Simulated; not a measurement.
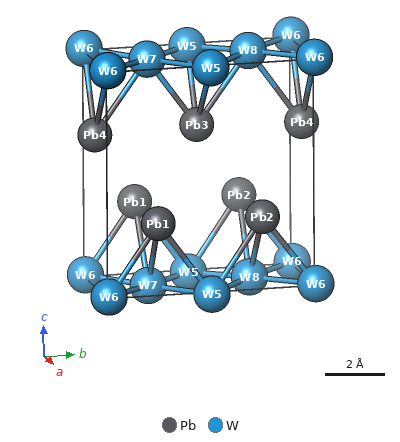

The structure as given in the input (ball-and-stick view of the cell of the calculation, seen slightly off an axis; atoms are numbered from 1 in the order of the input).

# Geometry relaxation of PbW (part 1 of 2)

PbW (P1, 8 atoms in the cell), computed with DFT PBE, scalar-relativistic, plane waves, PAW.

The structure was made by a generator, so it may or may not be a known phase. The run did not end well. Figures and captions count atoms from 1; the log counts them from 0 in places.

The input:
```yaml
crystal:
  lattice:
    - [3.6185664202, 0.0134603001, -0.0465265481]
    - [0.0269206002, 7.2765475009, 0.0604645184]
    - [-0.0988110833, 0.0642059729, 7.9205512441]
  atoms:
    - { symbol: Pb, position: [-0.0060411225, 0.2477237254, 0.3166617069] }
    - { symbol: Pb, position: [-0.0183670803, 0.7532821078, 0.3163530782] }
    - { symbol: Pb, position: [0.5058458175, 0.4917606615, 0.6925938573] }
    - { symbol: Pb, position: [0.5184263403, -0.002339279, 0.6769648892] }
    - { symbol: W, position: [0.0246249945, 0.5022499368, -0.0067292702] }
    - { symbol: W, position: [0.0157762281, 0.005511126, 0.0092283723] }
    - { symbol: W, position: [0.4730461407, 0.2569100763, -0.0078838055] }
    - { symbol: W, position: [0.4866886816, 0.7449016453, 0.0028111718] }
basis:
  ecutwfc: 420
kpoints:
  mp_grid: { grid: [6, 4, 4] }
hamiltonian:
  xc: pbe
scf:
  occupations: { method: gaussian, width: 0.2 }
  lower_state_search: "off"
output:
  forces: true
  stress: true
  eigenvalues: true
relax:
  adjacent_minimum: "off"
  f_tol: 0.025
  max_steps: 60
  cell: { stress_tol: 0.25 }
```

Run as:
```bash
dft run input.yaml --threads 1 --pin off --max-ram 2560MiB --backend cpu --events-out ev --progress --plain --runs-dir out
```

What the program printed:
```
Engine: dft, aarch64-unknown-linux-gnu
Pseudopotentials: kind: paw
Pseudopotential: Pb, paw, valence charge 14, recommended cutoff 420 eV (normal), Pb.paw
Pseudopotential: W, paw, valence charge 14, recommended cutoff 420 eV (normal), W.paw
Functional definition: PBE
  parameter kappa = 0.804
  parameter beta = 0.06672455060314922
  exchange = pbe_x(kappa = kappa, mu = beta*pi^2/3)
  correlation = pbe_c(beta = beta)
Crystal: 8 atoms, lattice volume = 208.503 Å³
Basis set: ecut = 420 eV, 4047 PW (Γ), exchange–correlation on 50×100×108 points (8 copies of the dense FFT grid, shifted against one another)
Bands: 68, of which v1, the nominal top of the filled ones, is band 56 counted from 1 (55 counted from 0)
Symmetry: 1 space group operations
Space group: P1 (ITA 1), of the structure as read, at distance tolerance 5.9e-5 Å
k-points: 52 of 96 (time reversal used)
Non-local potential: Pb, projectors of the file, l = 0: 2, l = 1: 2, l = 2: 2, l = 3: 2
Non-local potential: W, projectors of the file, l = 0: 3, l = 1: 2, l = 2: 2, l = 3: 1
PAW form: soft (Blöchl's): semilocal exchange-correlation on the pseudo side does not see the compensation charge
PAW one-centre angular grid: Pb, 590 points (default); XC on 64 Gauss nodes
PAW one-centre angular grid: W, 590 points (default); XC on 64 Gauss nodes
Initial density: superposition of atomic densities (neutral atoms: chi_scale 0, normalization atom), corrected by the library's trained network
Initial wavefunctions: pseudopotential atomic-orbital guess
Functional: x = pbe(κ = 0.804, μ = 0.2195149727645171), c = pbe(β = 0.06672455060314922)
SCF iter   1: F=—  HF=-89157.518782 eV  |F-HF|=—  |Δ(HF+E_count)|=         —  Δρ=6.43e-3  dr2=2.15e-1  ethr=1.77e-3  ⟨swp⟩=6.2  Hψ=13243  notcnv=0
preconditioner: auto → LDOS  [metal: Δε(μ)=0.006 eV  Ē_g=12.044 eV  σ=0.200 eV  W_gap=0.02  n_scr=52 (ndim 8)  ℏωp=23.0 eV  f_vac=0.011  D(μ)=6.73/eV (n_scr^D=48)  β→1.0]
SCF iter   2: F=—  HF=-89157.504248 eV  |F-HF|=—  |Δ(HF+E_count)|=   1.45e-2  Δρ=2.39e-3  dr2=1.70e-2  ethr=1.92e-4  ⟨swp⟩=2.2  Hψ=5038  notcnv=0
preconditioner: auto → Kerker (q_TF=auto, 2.460 Å⁻¹)  [metal: Δε(μ)=0.005 eV  Ē_g=12.080 eV  σ=0.200 eV  W_gap=0.02  n_scr=52 (ndim 8)  ℏωp=23.0 eV  f_vac=0.008  D(μ)=7.06/eV (n_scr^D=54)  β→0.5]
SCF iter   3: F=—  HF=-89157.500997 eV  |F-HF|=—  |Δ(HF+E_count)|=   3.25e-3  Δρ=7.88e-4  dr2=1.24e-3  ethr=1.52e-5  ⟨swp⟩=2.0  Hψ=4182  notcnv=0
SCF iter   4: F=—  HF=-89157.501325 eV  |F-HF|=—  |Δ(HF+E_count)|=   3.28e-4  Δρ=1.51e-4  dr2=6.81e-5  ethr=1.11e-6  ⟨swp⟩=2.6  Hψ=5832  notcnv=0
SCF iter   5: F=—  HF=-89157.501098 eV  |F-HF|=—  |Δ(HF+E_count)|=   2.27e-4  Δρ=4.85e-5  dr2=9.08e-6  ethr=6.08e-8  ⟨swp⟩=2.0  Hψ=4413  notcnv=0
SCF iter   6: F=—  HF=-89157.501104 eV  |F-HF|=—  |Δ(HF+E_count)|=   6.13e-6  Δρ=1.75e-5  dr2=1.39e-6  ethr=8.10e-9  ⟨swp⟩=2.0  Hψ=4405  notcnv=0
SCF iter   7: F=-89157.501105 eV  HF=-89157.501105 eV  |F-HF|=1.56e-8  |Δ(HF+E_count)|=   7.11e-7  Δρ=4.87e-6  dr2=9.33e-8  ethr=8.93e-11  ⟨swp⟩=9.4  Hψ=18163  notcnv=0
SCF 1 converged in 7 iterations: F = -89157.501105 eV  dr2 = 9.33e-8
  greatest PAW one-centre occupation: 1.000 electrons in one spin orbital (limit 2), on the W atom at site 5 (counted from 0), in its partial waves of l = 0
relax step   1: F+E_penalty+E_count = -89157.50110459 eV  Δ(F+E_penalty+E_count) = +0.000e0 eV  max|allowed force component| = 2.097e0 eV/Å  Δτ_max = 0.0000 Å  P = +2.379 GPa  Ω = 208.503 Å³  (7 SCF iters, dr2 threshold 1.00e-7 eV, accepted)
Crystal: 8 atoms, lattice volume = 210.656 Å³
Basis set: ecut = 420 eV, 4101 PW (Γ), exchange–correlation on 50×100×108 points (8 copies of the dense FFT grid, shifted against one another)
Initial density: handed on by an earlier stage of this run
Initial wavefunctions: those handed on with the density
iter 1 solved again at ethr=9.39e-4 eV; its pass at ethr=3.10e-3 eV (dr2=1.05e0 eV) is discarded
SCF iter   1: F=—  HF=-89158.053874 eV  |F-HF|=—  |Δ(HF+E_count)|=         —  Δρ=1.44e-2  dr2=1.05e0  ethr=9.39e-4  ⟨swp⟩=1.0  Hψ=21165  notcnv=0
preconditioner: auto → Kerker (q_TF=auto, 2.456 Å⁻¹)  [metal: Δε(μ)=0.001 eV  Ē_g=12.026 eV  σ=0.200 eV  W_gap=0.00  n_scr=52 (ndim 8)  ℏωp=22.9 eV  f_vac=0.007  D(μ)=7.22/eV (n_scr^D=52)]
SCF iter   2: F=—  HF=-89157.954174 eV  |F-HF|=—  |Δ(HF+E_count)|=   9.97e-2  Δρ=7.69e-3  dr2=3.17e-1  ethr=9.38e-4  ⟨swp⟩=1.0  Hψ=3536  notcnv=0
SCF iter   3: F=—  HF=-89157.910567 eV  |F-HF|=—  |Δ(HF+E_count)|=   4.36e-2  Δρ=7.56e-4  dr2=3.71e-3  ethr=2.83e-4  ⟨swp⟩=2.0  Hψ=4312  notcnv=0
SCF iter   4: F=—  HF=-89157.910157 eV  |F-HF|=—  |Δ(HF+E_count)|=   4.10e-4  Δρ=1.94e-4  dr2=2.59e-4  ethr=3.31e-6  ⟨swp⟩=2.0  Hψ=4552  notcnv=0
SCF iter   5: F=—  HF=-89157.909836 eV  |F-HF|=—  |Δ(HF+E_count)|=   3.21e-4  Δρ=6.11e-5  dr2=2.03e-5  ethr=2.31e-7  ⟨swp⟩=2.0  Hψ=4409  notcnv=0
SCF iter   6: F=—  HF=-89157.909837 eV  |F-HF|=—  |Δ(HF+E_count)|=   1.25e-6  Δρ=2.15e-5  dr2=2.50e-6  ethr=1.81e-8  ⟨swp⟩=2.0  Hψ=4480  notcnv=0
SCF iter   7: F=-89157.909837 eV  HF=-89157.909837 eV  |F-HF|=3.62e-8  |Δ(HF+E_count)|=   2.80e-7  Δρ=6.30e-6  dr2=1.93e-7  ethr=7.14e-10  ⟨swp⟩=9.3  Hψ=16291  notcnv=0
SCF 2 converged in 7 iterations: F = -89157.909837 eV  dr2 = 1.93e-7
  greatest PAW one-centre occupation: 1.000 electrons in one spin orbital (limit 2), on the W atom at site 4 (counted from 0), in its partial waves of l = 0
relax step   2: F+E_penalty+E_count = -89157.90983742 eV  Δ(F+E_penalty+E_count) = -4.087e-1 eV  max|allowed force component| = 3.283e-1 eV/Å  Δτ_max = 0.1757 Å  P = -1.024 GPa  Ω = 210.656 Å³  energy of the carried Pulay correction = -4.362e-4 eV  (7 SCF iters, dr2 threshold 8.00e-7 eV, accepted)
Crystal: 8 atoms, lattice volume = 207.084 Å³
Basis set: ecut = 420 eV, 4031 PW (Γ), exchange–correlation on 50×100×108 points (8 copies of the dense FFT grid, shifted against one another)
iter 1 solved again at ethr=5.86e-5 eV; its pass at ethr=3.10e-3 eV (dr2=6.57e-2 eV) is discarded
SCF iter   1: F=—  HF=-89157.993201 eV  |F-HF|=—  |Δ(HF+E_count)|=         —  Δρ=4.41e-3  dr2=6.61e-2  ethr=5.86e-5  ⟨swp⟩=1.3  Hψ=19548  notcnv=0
preconditioner: auto → Kerker (q_TF=auto, 2.463 Å⁻¹)  [metal: Δε(μ)=0.006 eV  Ē_g=12.018 eV  σ=0.200 eV  W_gap=0.02  n_scr=52 (ndim 8)  ℏωp=23.1 eV  f_vac=0.005  D(μ)=6.99/eV (n_scr^D=52)]
SCF iter   2: F=—  HF=-89157.989570 eV  |F-HF|=—  |Δ(HF+E_count)|=   3.63e-3  Δρ=2.53e-3  dr2=2.20e-2  ethr=5.86e-5  ⟨swp⟩=1.0  Hψ=3536  notcnv=0
SCF iter   3: F=—  HF=-89157.987956 eV  |F-HF|=—  |Δ(HF+E_count)|=   1.61e-3  Δρ=2.88e-4  dr2=2.38e-4  ethr=1.97e-5  ⟨swp⟩=1.9  Hψ=3755  notcnv=0
SCF iter   4: F=—  HF=-89157.987721 eV  |F-HF|=—  |Δ(HF+E_count)|=   2.35e-4  Δρ=6.22e-5  dr2=1.17e-5  ethr=2.13e-7  ⟨swp⟩=2.8  Hψ=6261  notcnv=0
SCF iter   5: F=—  HF=-89157.987723 eV  |F-HF|=—  |Δ(HF+E_count)|=   1.50e-6  Δρ=1.72e-5  dr2=1.34e-6  ethr=1.04e-8  ⟨swp⟩=2.0  Hψ=4582  notcnv=0
SCF iter   6: F=-89157.987723 eV  HF=-89157.987723 eV  |F-HF|=9.98e-9  |Δ(HF+E_count)|=   2.34e-7  Δρ=6.63e-6  dr2=2.13e-7  ethr=7.14e-10  ⟨swp⟩=7.6  Hψ=14432  notcnv=0
SCF 3 converged in 6 iterations: F = -89157.987723 eV  dr2 = 2.13e-7
relax step   3: F+E_penalty+E_count = -89157.98772286 eV  Δ(F+E_penalty+E_count) = -7.789e-2 eV  max|allowed force component| = 1.576e-1 eV/Å  Δτ_max = 0.0619 Å  P = +0.177 GPa  Ω = 207.084 Å³  energy of the carried Pulay correction = +2.908e-4 eV  (6 SCF iters, dr2 threshold 8.00e-7 eV, accepted)
Crystal: 8 atoms, lattice volume = 201.604 Å³
Basis set: ecut = 420 eV, 3929 PW (Γ), exchange–correlation on 50×100×108 points (8 copies of the dense FFT grid, shifted against one another)
iter 1 solved again at ethr=1.80e-4 eV; its pass at ethr=3.10e-3 eV (dr2=2.02e-1 eV) is discarded
SCF iter   1: F=—  HF=-89158.058256 eV  |F-HF|=—  |Δ(HF+E_count)|=         —  Δρ=9.65e-3  dr2=2.00e-1  ethr=1.80e-4  ⟨swp⟩=1.1  Hψ=20574  notcnv=0
preconditioner: auto → Kerker (q_TF=auto, 2.474 Å⁻¹)  [metal: Δε(μ)=0.009 eV  Ē_g=12.069 eV  σ=0.200 eV  W_gap=0.02  n_scr=52 (ndim 8)  ℏωp=23.4 eV  f_vac=0.003  D(μ)=8.51/eV (n_scr^D=78)]
SCF iter   2: F=—  HF=-89158.050829 eV  |F-HF|=—  |Δ(HF+E_count)|=   7.43e-3  Δρ=5.69e-3  dr2=6.92e-2  ethr=1.79e-4  ⟨swp⟩=1.0  Hψ=3536  notcnv=0
SCF iter   3: F=—  HF=-89158.047725 eV  |F-HF|=—  |Δ(HF+E_count)|=   3.10e-3  Δρ=6.37e-4  dr2=1.06e-3  ethr=6.18e-5  ⟨swp⟩=1.7  Hψ=3605  notcnv=0
SCF iter   4: F=—  HF=-89158.047854 eV  |F-HF|=—  |Δ(HF+E_count)|=   1.30e-4  Δρ=1.55e-4  dr2=9.50e-5  ethr=9.42e-7  ⟨swp⟩=3.0  Hψ=6953  notcnv=0
SCF iter   5: F=—  HF=-89158.047591 eV  |F-HF|=—  |Δ(HF+E_count)|=   2.64e-4  Δρ=4.38e-5  dr2=1.06e-5  ethr=8.48e-8  ⟨swp⟩=2.0  Hψ=4476  notcnv=0
SCF iter   6: F=—  HF=-89158.047591 eV  |F-HF|=—  |Δ(HF+E_count)|=   8.48e-7  Δρ=1.41e-5  dr2=1.14e-6  ethr=9.43e-9  ⟨swp⟩=2.0  Hψ=4388  notcnv=0
SCF iter   7: F=-89158.047591 eV  HF=-89158.047591 eV  |F-HF|=2.45e-8  |Δ(HF+E_count)|=   9.31e-8  Δρ=4.37e-6  dr2=8.43e-8  ethr=7.14e-10  ⟨swp⟩=8.5  Hψ=15599  notcnv=0
SCF 4 converged in 7 iterations: F = -89158.047591 eV  dr2 = 8.43e-8
relax step   4: F+E_penalty+E_count = -89158.04759147 eV  Δ(F+E_penalty+E_count) = -5.987e-2 eV  max|allowed force component| = 6.661e-1 eV/Å  Δτ_max = 0.1452 Å  P = +1.921 GPa  Ω = 201.604 Å³  energy of the carried Pulay correction = +1.438e-3 eV  (7 SCF iters, dr2 threshold 8.00e-7 eV, accepted)
Crystal: 8 atoms, lattice volume = 201.363 Å³
Basis set: ecut = 420 eV, 3939 PW (Γ), exchange–correlation on 50×100×108 points (8 copies of the dense FFT grid, shifted against one another)
iter 1 solved again at ethr=2.65e-5 eV; its pass at ethr=3.10e-3 eV (dr2=2.97e-2 eV) is discarded
SCF iter   1: F=—  HF=-89158.172568 eV  |F-HF|=—  |Δ(HF+E_count)|=         —  Δρ=3.13e-3  dr2=2.94e-2  ethr=2.65e-5  ⟨swp⟩=1.5  Hψ=19662  notcnv=0
preconditioner: auto → Kerker (q_TF=auto, 2.474 Å⁻¹)  [metal: Δε(μ)=0.010 eV  Ē_g=12.072 eV  σ=0.200 eV  W_gap=0.03  n_scr=48 (ndim 8)  ℏωp=23.4 eV  f_vac=0.002  D(μ)=7.84/eV (n_scr^D=78)]
SCF iter   2: F=—  HF=-89158.170679 eV  |F-HF|=—  |Δ(HF+E_count)|=   1.89e-3  Δρ=1.81e-3  dr2=1.03e-2  ethr=2.63e-5  ⟨swp⟩=1.0  Hψ=3536  notcnv=0
SCF iter   3: F=—  HF=-89158.169870 eV  |F-HF|=—  |Δ(HF+E_count)|=   8.09e-4  Δρ=2.30e-4  dr2=2.27e-4  ethr=9.19e-6  ⟨swp⟩=2.0  Hψ=3819  notcnv=0
SCF iter   4: F=—  HF=-89158.169627 eV  |F-HF|=—  |Δ(HF+E_count)|=   2.43e-4  Δρ=6.01e-5  dr2=2.23e-5  ethr=2.03e-7  ⟨swp⟩=2.1  Hψ=4455  notcnv=0
SCF iter   5: F=—  HF=-89158.169627 eV  |F-HF|=—  |Δ(HF+E_count)|=   7.47e-7  Δρ=1.71e-5  dr2=1.63e-6  ethr=1.99e-8  ⟨swp⟩=2.0  Hψ=4467  notcnv=0
SCF iter   6: F=-89158.169628 eV  HF=-89158.169628 eV  |F-HF|=7.65e-9  |Δ(HF+E_count)|=   2.04e-7  Δρ=5.67e-6  dr2=1.22e-7  ethr=7.14e-10  ⟨swp⟩=8.4  Hψ=15815  notcnv=0
SCF 5 converged in 6 iterations: F = -89158.169628 eV  dr2 = 1.22e-7
relax step   5: F+E_penalty+E_count = -89158.16962765 eV  Δ(F+E_penalty+E_count) = -1.220e-1 eV  max|allowed force component| = 5.138e-1 eV/Å  Δτ_max = 0.0342 Å  P = +1.309 GPa  Ω = 201.363 Å³  energy of the carried Pulay correction = +1.489e-3 eV  (6 SCF iters, dr2 threshold 8.00e-7 eV, accepted)
Crystal: 8 atoms, lattice volume = 199.337 Å³
Basis set: ecut = 420 eV, 3901 PW (Γ), exchange–correlation on 50×100×108 points (8 copies of the dense FFT grid, shifted against one another)
iter 1 solved again at ethr=1.20e-4 eV; its pass at ethr=3.10e-3 eV (dr2=1.34e-1 eV) is discarded
SCF iter   1: F=—  HF=-89158.220823 eV  |F-HF|=—  |Δ(HF+E_count)|=         —  Δρ=7.46e-3  dr2=1.33e-1  ethr=1.20e-4  ⟨swp⟩=1.0  Hψ=20818  notcnv=0
preconditioner: auto → Kerker (q_TF=auto, 2.478 Å⁻¹)  [metal: Δε(μ)=0.013 eV  Ē_g=12.059 eV  σ=0.200 eV  W_gap=0.04  n_scr=50 (ndim 8)  ℏωp=23.5 eV  f_vac=0.001  D(μ)=7.77/eV (n_scr^D=66)]
SCF iter   2: F=—  HF=-89158.209761 eV  |F-HF|=—  |Δ(HF+E_count)|=   1.11e-2  Δρ=4.30e-3  dr2=4.48e-2  ethr=1.19e-4  ⟨swp⟩=1.0  Hψ=3536  notcnv=0
SCF iter   3: F=—  HF=-89158.205395 eV  |F-HF|=—  |Δ(HF+E_count)|=   4.37e-3  Δρ=5.26e-4  dr2=7.72e-4  ethr=4.00e-5  ⟨swp⟩=2.0  Hψ=3857  notcnv=0
SCF iter   4: F=—  HF=-89158.205170 eV  |F-HF|=—  |Δ(HF+E_count)|=   2.26e-4  Δρ=1.16e-4  dr2=7.56e-5  ethr=6.90e-7  ⟨swp⟩=2.0  Hψ=4501  notcnv=0
SCF iter   5: F=—  HF=-89158.205177 eV  |F-HF|=—  |Δ(HF+E_count)|=   7.38e-6  Δρ=3.29e-5  dr2=5.09e-6  ethr=6.75e-8  ⟨swp⟩=2.0  Hψ=4466  notcnv=0
SCF iter   6: F=-89158.205178 eV  HF=-89158.205178 eV  |F-HF|=1.78e-8  |Δ(HF+E_count)|=   1.12e-6  Δρ=1.07e-5  dr2=4.20e-7  ethr=7.14e-10  ⟨swp⟩=8.8  Hψ=16869  notcnv=0
SCF 6 converged in 6 iterations: F = -89158.205178 eV  dr2 = 4.20e-7
relax step   6: F+E_penalty+E_count = -89158.20517842 eV  Δ(F+E_penalty+E_count) = -3.555e-2 eV  max|allowed force component| = 4.786e-1 eV/Å  Δτ_max = 0.0726 Å  P = +0.870 GPa  Ω = 199.337 Å³  energy of the carried Pulay correction = +1.925e-3 eV  (6 SCF iters, dr2 threshold 8.00e-7 eV, accepted)
Crystal: 8 atoms, lattice volume = 202.873 Å³
Basis set: ecut = 420 eV, 3977 PW (Γ), exchange–correlation on 50×100×108 points (8 copies of the dense FFT grid, shifted against one another)
iter 1 solved again at ethr=6.66e-5 eV; its pass at ethr=3.10e-3 eV (dr2=7.46e-2 eV) is discarded
SCF iter   1: F=—  HF=-89158.267302 eV  |F-HF|=—  |Δ(HF+E_count)|=         —  Δρ=7.03e-3  dr2=7.47e-2  ethr=6.66e-5  ⟨swp⟩=1.2  Hψ=20531  notcnv=0
preconditioner: auto → Kerker (q_TF=auto, 2.471 Å⁻¹)  [metal: Δε(μ)=0.001 eV  Ē_g=12.037 eV  σ=0.200 eV  W_gap=0.00  n_scr=46 (ndim 8)  ℏωp=23.3 eV  f_vac=0.001  D(μ)=7.09/eV (n_scr^D=56)]
SCF iter   2: F=—  HF=-89158.262988 eV  |F-HF|=—  |Δ(HF+E_count)|=   4.31e-3  Δρ=4.12e-3  dr2=2.83e-2  ethr=6.66e-5  ⟨swp⟩=1.0  Hψ=3536  notcnv=0
SCF iter   3: F=—  HF=-89158.260851 eV  |F-HF|=—  |Δ(HF+E_count)|=   2.14e-3  Δρ=4.95e-4  dr2=8.60e-4  ethr=2.53e-5  ⟨swp⟩=2.1  Hψ=4046  notcnv=0
SCF iter   4: F=—  HF=-89158.260856 eV  |F-HF|=—  |Δ(HF+E_count)|=   4.66e-6  Δρ=1.38e-4  dr2=1.62e-4  ethr=7.68e-7  ⟨swp⟩=2.1  Hψ=4586  notcnv=0
SCF iter   5: F=—  HF=-89158.260582 eV  |F-HF|=—  |Δ(HF+E_count)|=   2.74e-4  Δρ=4.62e-5  dr2=1.73e-5  ethr=1.45e-7  ⟨swp⟩=2.0  Hψ=4419  notcnv=0
SCF iter   6: F=—  HF=-89158.260582 eV  |F-HF|=—  |Δ(HF+E_count)|=   3.77e-7  Δρ=1.81e-5  dr2=1.68e-6  ethr=1.54e-8  ⟨swp⟩=2.0  Hψ=4588  notcnv=0
SCF iter   7: F=-89158.260582 eV  HF=-89158.260582 eV  |F-HF|=2.29e-8  |Δ(HF+E_count)|=   1.56e-7  Δρ=6.70e-6  dr2=1.79e-7  ethr=7.14e-10  ⟨swp⟩=7.8  Hψ=14842  notcnv=0
SCF 7 converged in 7 iterations: F = -89158.260582 eV  dr2 = 1.79e-7
relax step   7: F+E_penalty+E_count = -89158.26058188 eV  Δ(F+E_penalty+E_count) = -5.540e-2 eV  max|allowed force component| = 3.603e-1 eV/Å  Δτ_max = 0.1324 Å  P = +0.095 GPa  Ω = 202.873 Å³  energy of the carried Pulay correction = +1.169e-3 eV  (7 SCF iters, dr2 threshold 8.00e-7 eV, accepted)
```

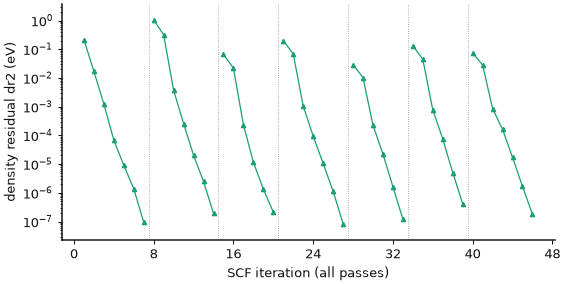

Convergence of the self-consistent field: density residual dr2 against the SCF iteration. The dotted lines part the SCF passes of the relaxation: geometry steps, rejected trials and re-solves on a re-selected basis. The 7 passes take 6 to 7 iterations each, 46 in all.

The PBE cell relaxation behind this (8 atoms in its input) was stopped at its time limit after 7.4 min of wall time on one thread of Arm Neoverse V2, with a peak memory of 0.77 GiB. The host was shared with other jobs. The program was a development build.
